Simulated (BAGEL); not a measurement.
**PBE0/def2-SVP (density fitting with qzvpp-jkfit) run of SiPNH6O (SMILES N[SiH](O)P)**

What is the energy change on altering one bond length of SiPNH6O at PBE0/def2-SVP (density fitting with qzvpp-jkfit)? 

The calculation is run with BAGEL 1.2.2.

### 1 The structure to begin with

SiPNH6O has 10 atoms, charge 0, and is taken as a singlet. SMILES: `N[SiH](O)P`. Geometry: relaxed at GFN2-xTB. This is one conformer, not always the lowest.

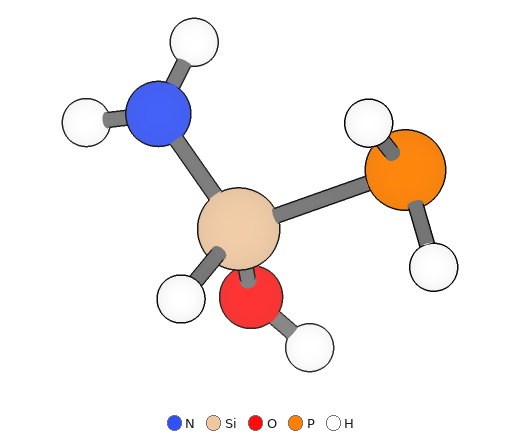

Viewed from a chosen angle; nitrogen blue, silicon light orange, oxygen red, phosphorus orange, hydrogen white.

### 2 The energy at PBE0/def2-SVP (density fitting with qzvpp-jkfit)

calc.json reads:

```json
{ "bagel" : [

{
  "title" : "molecule",
  "basis" : "svp",
  "df_basis" : "qzvpp-jkfit",
  "angstrom" : true,
  "geometry" : [
    { "atom" : "N", "xyz" : [    0.425650,    1.604060,    0.195160 ] },
    { "atom" : "Si", "xyz" : [    0.061890,   -0.056100,    0.440620 ] },
    { "atom" : "O", "xyz" : [   -1.332270,   -0.238570,    1.273300 ] },
    { "atom" : "P", "xyz" : [   -0.176540,   -0.973760,   -1.594960 ] },
    { "atom" : "H", "xyz" : [    0.078480,    2.067180,   -0.629650 ] },
    { "atom" : "H", "xyz" : [    0.362730,    2.221720,    0.987520 ] },
    { "atom" : "H", "xyz" : [    1.155130,   -0.600520,    1.247140 ] },
    { "atom" : "H", "xyz" : [   -1.832980,   -1.049130,    1.254000 ] },
    { "atom" : "H", "xyz" : [    0.138510,   -2.256130,   -1.181950 ] },
    { "atom" : "H", "xyz" : [    1.119390,   -0.718740,   -1.991180 ] }
  ]
},
{ "title" : "ks", "xc_func" : "pbe0" },
{ "title" : "print", "file" : "orbitals.molden", "orbitals" : true }

]}
```

Launch:

```console
$ BAGEL_NUM_THREADS=1 BAGEL calc.json > calc.out
```

Output:

```text
* using 1 threads per process

  ===============================================================
  ===============================================================

  *** Geometry ***

  { "atom" : "N", "xyz" : [      0.804362,      3.031234,      0.368799 ] },
  { "atom" : "Si", "xyz" : [      0.116955,     -0.106014,      0.832651 ] },
  { "atom" : "O", "xyz" : [     -2.517625,     -0.450832,      2.406188 ] },
  { "atom" : "P", "xyz" : [     -0.333612,     -1.840140,     -3.014038 ] },
  { "atom" : "H", "xyz" : [      0.148306,      3.906404,     -1.189866 ] },
  { "atom" : "H", "xyz" : [      0.685460,      4.198442,      1.866142 ] },
  { "atom" : "H", "xyz" : [      2.182879,     -1.134818,      2.356753 ] },
  { "atom" : "H", "xyz" : [     -3.463830,     -1.982568,      2.369717 ] },
  { "atom" : "H", "xyz" : [      0.261746,     -4.263468,     -2.233562 ] },
  { "atom" : "H", "xyz" : [      2.115341,     -1.358222,     -3.762785 ] },

  Number of auxiliary basis functions:      518

  Since a DF basis is specified, we compute 2- and 3-index integrals:
    o Being stored without compression. Storage requirement is 0.037 GB

  Number of basis functions:       94
  Number of electrons      :       50

    * METHOD: MOLECULE                             0.24

  *** Kohn-Sham DFT ***

    * Removing 18691 points whose weight is below 1.00e-10
    * Grid points: 130369

  === Nuclear Repulsion ===
   230.2189672742

       - DIIS with orbital gradients will be used.

  === KS iteration (pbe0 / svp) ===
      0       -735.39746882          0.11281312           0.45
      1       -724.51838658          0.12589438           0.42
      2       -676.87647761          0.23578898           0.42
      3       -739.75409082          0.12587171           0.42
      4       -761.02962491          0.06548229           0.42
      5       -760.84024744          0.05410475           0.42
      6       -763.56316321          0.01777730           0.42
      7       -763.77338377          0.00645935           0.42
      8       -763.79728839          0.00144831           0.42
      9       -763.79846803          0.00069259           0.42
     10       -763.79874358          0.00017131           0.41
     11       -763.79875779          0.00007457           0.42
     12       -763.79876059          0.00001522           0.42
     13       -763.79876075          0.00000263           0.42
     14       -763.79876075          0.00000126           0.42
     15       -763.79876076          0.00000021           0.42
     16       -763.79876076          0.00000007           0.42
     17       -763.79876076          0.00000003           0.41
     18       -763.79876076          0.00000001           0.42
     19       -763.79876076          0.00000000           0.42
    * SCF iteration converged.

    * Permanent dipole moment:
           (    0.123455,     0.084212,    -0.124054) a.u.

    * METHOD: KS                                   9.10

    * METHOD: PRINT                                0.01

  ===============================================================
```

Run time: 9.6 s. Hardware: 1 thread of Arm Neoverse V2, shared host; peak memory 0.57 GiB.

### 3 The distorted shape

job.json reads:

```json
{ "bagel" : [

{
  "title" : "molecule",
  "basis" : "svp",
  "df_basis" : "qzvpp-jkfit",
  "angstrom" : true,
  "geometry" : [
    { "atom" : "N", "xyz" : [       0.435087,       1.511424,       0.076322 ] },
    { "atom" : "Si", "xyz" : [       0.071327,      -0.148736,       0.321782 ] },
    { "atom" : "O", "xyz" : [      -1.322833,      -0.331206,       1.154462 ] },
    { "atom" : "P", "xyz" : [      -0.167103,      -1.066396,      -1.713798 ] },
    { "atom" : "H", "xyz" : [       0.087917,       1.974544,      -0.748488 ] },
    { "atom" : "H", "xyz" : [       0.362730,       2.221720,       0.987520 ] },
    { "atom" : "H", "xyz" : [       1.164567,      -0.693156,       1.128302 ] },
    { "atom" : "H", "xyz" : [      -1.823543,      -1.141766,       1.135162 ] },
    { "atom" : "H", "xyz" : [       0.147947,      -2.348766,      -1.300788 ] },
    { "atom" : "H", "xyz" : [       1.128827,      -0.811376,      -2.110018 ] }
  ]
},

{ "title" : "ks", "xc_func" : "pbe0", "charge" : 0 },

{ "title" : "print", "file" : "orbitals.molden", "orbitals" : true }

]}
```

Launch:

```console
$ BAGEL_NUM_THREADS=1 BAGEL job.json > job.out
```

Output:

```text
* using 1 threads per process

  ===============================================================
  ===============================================================

  *** Geometry ***

  { "atom" : "N", "xyz" : [      0.822195,      2.856177,      0.144228 ] },
  { "atom" : "Si", "xyz" : [      0.134788,     -0.281070,      0.608080 ] },
  { "atom" : "O", "xyz" : [     -2.499792,     -0.625889,      2.181617 ] },
  { "atom" : "P", "xyz" : [     -0.315779,     -2.015196,     -3.238609 ] },
  { "atom" : "H", "xyz" : [      0.166139,      3.731347,     -1.414437 ] },
  { "atom" : "H", "xyz" : [      0.685460,      4.198442,      1.866142 ] },
  { "atom" : "H", "xyz" : [      2.200713,     -1.309875,      2.132182 ] },
  { "atom" : "H", "xyz" : [     -3.445997,     -2.157625,      2.145145 ] },
  { "atom" : "H", "xyz" : [      0.279579,     -4.438524,     -2.458133 ] },
  { "atom" : "H", "xyz" : [      2.133174,     -1.533278,     -3.987356 ] },

  Number of auxiliary basis functions:      518

  Since a DF basis is specified, we compute 2- and 3-index integrals:
    o Being stored without compression. Storage requirement is 0.037 GB

  Number of basis functions:       94
  Number of electrons      :       50

    * METHOD: MOLECULE                             0.23

  *** Kohn-Sham DFT ***

    * Removing 18493 points whose weight is below 1.00e-10
    * Grid points: 130567

  === Nuclear Repulsion ===
   229.4601139666

       - DIIS with orbital gradients will be used.

  === KS iteration (pbe0 / svp) ===
      0       -733.27956509          0.10165553           0.46
      1       -707.78011009          0.13600329           0.43
      2       -703.11333893          0.17325802           0.43
      3       -742.45910178          0.11795756           0.42
      4       -756.47555616          0.08987010           0.42
      5       -760.94133772          0.04973109           0.43
      6       -763.68575181          0.01263823           0.43
      7       -763.75295389          0.00710729           0.43
      8       -763.78337241          0.00214999           0.43
      9       -763.78561815          0.00069932           0.42
     10       -763.78600283          0.00018739           0.43
     11       -763.78602204          0.00006756           0.43
     12       -763.78602497          0.00001139           0.43
     13       -763.78602506          0.00000344           0.42
     14       -763.78602507          0.00000164           0.42
     15       -763.78602507          0.00000037           0.42
     16       -763.78602507          0.00000009           0.43
     17       -763.78602507          0.00000003           0.43
     18       -763.78602507          0.00000001           0.43
    * SCF iteration converged.

    * Permanent dipole moment:
           (    0.126859,     0.064470,    -0.149516) a.u.

    * METHOD: KS                                   8.82

    * METHOD: PRINT                                0.01

  ===============================================================
```

It took 9.3 s on 1 thread of Arm Neoverse V2, shared host; peak memory 0.57 GiB.

### 4 Outcome

At PBE0/def2-SVP (density fitting with qzvpp-jkfit):

| quantity | value |
| --- | --- |
| first shape: total energy | -763.79876 Eh |
| first shape: dipole moment | 0.49 D |
| first shape: HOMO energy | -7.24 eV |
| first shape: LUMO energy | 0.84 eV |
| first shape: HOMO–LUMO gap | 8.07 eV |
| distorted shape: total energy | -763.78603 Eh |
| distorted shape: dipole moment | 0.52 D |
| distorted shape: HOMO energy | -7.23 eV |
| distorted shape: LUMO energy | 0.69 eV |
| distorted shape: HOMO–LUMO gap | 7.91 eV |
| energy change with the N1–H6 bond stretched from 1.007 to 1.158 Å | 0.347 eV |

What this shows: With the N1–H6 bond stretched from 1.007 to 1.158 Å the energy rises by 0.35 eV (8.0 kcal/mol). The first shape isn't relaxed at this level, so the change isn't measured from a minimum.
